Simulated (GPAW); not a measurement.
# Work function of 2H-MoS2 monolayer at several levels, part 2 of 2

How far do functional and basis move the work function of 2H-MoS2 monolayer? Where a layer proves gapped, the work function hangs on where the smearing puts the Fermi level, and the band edges take its place.

GPAW 26.7.0; GPAW, PAW setups; layer in a repeated cell with vacuum, relaxation of atoms and in-plane cell (the session's first sound run).

So far, upper work function (eV): step 3 (the slab's potential, PBE, GPAW) 5.11; step 6 (LDA) 5.34; step 7 (GPAW, PAW setups) 5.36; step 8 (RPBE) 5.02; step 9 (mode fd, grid spacing 0.18 Å, PBE, GPAW) 5.11.

**10. Atomic orbitals: mode = "lcao"**

Level of this step: GPAW, PAW setups; slab in vacuum (GPAW).

Atom-centred orbitals end a few angstrom from the surface, which tests how much the density's tail matters.

Input file run.py:

```python
import json
import numpy as np
from ase import Atoms
from gpaw import GPAW

slab = Atoms(
    ['S', 'Mo', 'S'],
    positions=[
        [0.00000, 1.83829, 9.00000],
        [0.00000, -0.00000, 10.56434],
        [0.00000, 1.83829, 12.12868]],
    cell=[[3.18402, 0.0, 0.0], [-1.59201, 2.75744, 0.0], [0.0, 0.0, 21.1287]],
    pbc=[True, True, False])

slab.calc = GPAW(mode='lcao', basis='dzp', h=0.18, xc='PBE', kpts={'size': (12, 12, 1), 'gamma': True},
                 occupations={'name': 'fermi-dirac', 'width': 0.05}, nbands='120%',
                 convergence={'density': 1e-05}, maxiter=200,
                 poissonsolver={'dipolelayer': 'xy'},
                 symmetry={'tolerance': 1e-3}, txt='slab.txt')
result = {}
energy = slab.get_potential_energy()
fermi = slab.calc.get_fermi_level()
v = slab.calc.get_electrostatic_potential().mean((0, 1)) - fermi
n = slab.calc.get_pseudo_density().mean((0, 1))
L = slab.cell[2, 2]
z = np.arange(len(v)) * L / len(v)
low, high = slab.positions[:, 2].min(), slab.positions[:, 2].max()
below, above = np.interp([low - 6.8, high + 6.8], z, v)
slopes = [np.interp(x, z, np.gradient(v, z)) for x in (low - 6.8, high + 6.8)]
eps = np.array([[slab.calc.get_eigenvalues(k, s) for k in range(len(slab.calc.get_ibz_k_points()))]
                for s in range(slab.calc.get_number_of_spins())]) - fermi
top, bottom = eps[eps < 0].max(), eps[eps > 0].min()
dipole = slab.get_dipole_moment()[2]
print(f'energy {energy:.4f} eV, Fermi level {fermi:.4f} eV, dipole {dipole:.5f} e A')
print(f'potential 6.8 A off the faces, from the Fermi level: lower {below:.4f} eV, upper {above:.4f} eV')
print(f'slope of the potential there: lower {slopes[0]:.5f}, upper {slopes[1]:.5f} eV/A')
print(f'nearest levels on the mesh: {top:.4f} and {bottom:.4f} eV')
print('magnetic moment', round(slab.get_magnetic_moment(), 3))
result.update(energy=energy, fermi=fermi, dipole=dipole, below=below, above=above, slopes=slopes, edges=[top, bottom],
              z=z.tolist(), v=v.tolist(), n=n.tolist(), positions=slab.positions.tolist(),
              forces=slab.get_forces(apply_constraint=False).tolist(), moments=slab.get_magnetic_moments().tolist())
json.dump(result, open('result.json', 'w'))
```

Launch:

```
$ OMP_NUM_THREADS=1 OPENBLAS_NUM_THREADS=1 python run.py
```

What it wrote:

```text
energy -20.9265 eV, Fermi level -5.1279 eV, dipole -0.00020 e A
potential 6.8 A off the faces, from the Fermi level: lower 5.1259 eV, upper 5.1300 eV
slope of the potential there: lower 0.00000, upper 0.00000 eV/A
nearest levels on the mesh: -0.7957 and 0.7939 eV
magnetic moment 0.0
```

Elapsed: 80 s, on 1 thread of Arm Neoverse V2, shared host; peak memory 0.26 GiB.

This step gave:

```yaml
levels_nearest_the_fermi_level_on_the_mesh: -0.7957, 0.7939 eV from the Fermi level
upper_work_function: 5.130 eV
lower_work_function: 5.126 eV
upper_ionisation_energy: 5.926 eV
```

The highest filled level lies 0.796 eV under the Fermi level, so the ionisation energy from the upper face is 5.130 + 0.796 = 5.926 eV, against 5.956 eV in the base run.

**11. Cost and result by level**

Times are for 1 thread of Arm Neoverse V2, shared host. Results by setting:

```tsv
no.	run	upper ionisation energy (eV)	time	memory (GiB)
1	pw	5.956	19 s	0.19
2	revPBE	5.858	19 s	0.19
3	vdW DF2	6.354	26 s	0.3
4	LDA	6.193	19 s	0.18
5	optPBE vdW	6.208	25 s	0.31
6	RPBE	5.867	19 s	0.19
7	fd	5.956	73 s	0.45
8	lcao	5.926	80 s	0.26
```

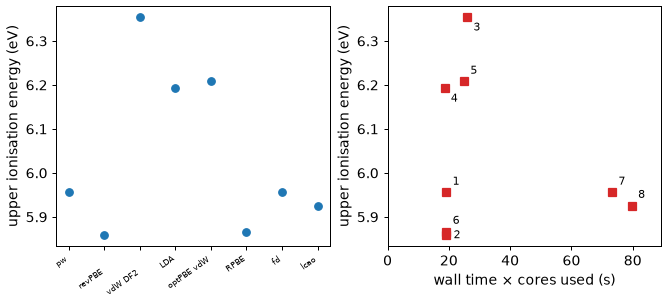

The series as plots; the last panel sets the first result against cost, with the runs numbered as in the table.

**12. Side by side**

Results and costs are gathered.

This step: comparison of work functions, dipole and cost (GPAW 26.7.0).

Ladder, by row:

```tsv
step	code	work function, upper (eV)	work function, lower (eV)	dipole (e Å)	wall time (s)	peak memory (GiB)	threads
pw	GPAW	5.107	5.103	-1.91e-4	19.19	0.19	1
revPBE	GPAW	5.011	5.007	-1.91e-4	19.1	0.19	1
vdW-DF2	GPAW	5.511	5.507	-1.91e-4	25.97	0.3	1
LDA	GPAW	5.345	5.34	-1.91e-4	18.61	0.18	1
optPBE-vdW	GPAW	5.364	5.359	-1.91e-4	24.99	0.31	1
RPBE	GPAW	5.017	5.012	-1.91e-4	19.2	0.19	1
fd	GPAW	5.108	5.104	-1.97e-4	73.3	0.45	1
lcao	GPAW	5.13	5.126	-1.97e-4	79.72	0.26	1
```

**13. A changed run**

One more run, with changed settings.

This step: GPAW, PAW setups; slab in vacuum (GPAW 26.7.0).

Edit run.py of step 10 so:

```diff
@@ -3,3 +3,3 @@
 from ase import Atoms
-from gpaw import GPAW
+from gpaw import GPAW, PW
 
@@ -14,5 +14,5 @@
 
-slab.calc = GPAW(mode='lcao', basis='dzp', h=0.18, xc='PBE', kpts={'size': (12, 12, 1), 'gamma': True},
-                 occupations={'name': 'fermi-dirac', 'width': 0.05}, nbands='120%',
-                 convergence={'density': 1e-05}, maxiter=200,
+slab.calc = GPAW(mode=PW(400), xc='PBE', kpts={'size': (12, 12, 1), 'gamma': True},
+                 occupations={'name': 'fermi-dirac', 'width': 2.0}, nbands='160%',
+                 convergence={'density': 1e-05}, maxiter=100,
                  poissonsolver={'dipolelayer': 'xy'},
```

What it wrote:

```text
energy -21.4351 eV, Fermi level -2.6023 eV, dipole -0.00019 e A
potential 6.8 A off the faces, from the Fermi level: lower 7.5119 eV, upper 7.5161 eV
slope of the potential there: lower -0.10222, upper 0.10222 eV/A
nearest levels on the mesh: -0.6552 and 1.0790 eV
magnetic moment 0.0
```

It took 80 s on 1 thread; peak memory 0.19 GiB.

The run finished. A setting was moved off its sound value on purpose, so it serves as a test and not as the result.

The fault put into the input: a smearing of electronvolts (width = 2.0).

**14. Summary of results**

```
work function, both faces (Fermi level placed in the gap by the smearing)        : 5.11 eV
ionisation energy from the upper face (highest filled level on the mesh)         : 5.96 eV
electron affinity from the upper face (lowest empty Kohn-Sham level on the mesh) : 4.30 eV
dipole along the normal                                                          : -1.9e-4 e Å
```

With plane waves and PBE the ionisation energy from the upper face is 5.96 eV and the Kohn-Sham electron affinity 4.30 eV. The levels nearest the Fermi level on the mesh lie 1.65 eV apart, so the slab is gapped there: the smearing puts the Fermi level inside the gap, and from either face the ionisation energy is the work function plus 0.85 eV. Both are Kohn-Sham levels on the mesh, and semilocal gaps are too small, so the affinity tends to come out too large and the ionisation energy too small. Work functions of a gapped slab move with the place of the Fermi level in the gap; over the runs without a planted fault the highest filled level on the mesh lies 5.86 (revPBE) to 6.35 eV (vdW-DF2) under the upper vacuum level. The layer's cell and atoms come from the relaxation; spin-orbit coupling and temperature are left out.

[Logs are printed without paths, hosts, clocks, repeated set-up lines and the standing remarks that a program may print on its own settings, such as how far it seeks lower states.]

[Hosts, paths, dates, database ids (printed as entryN), source tags and the programs' standing remarks are cut or masked in the printed files.]
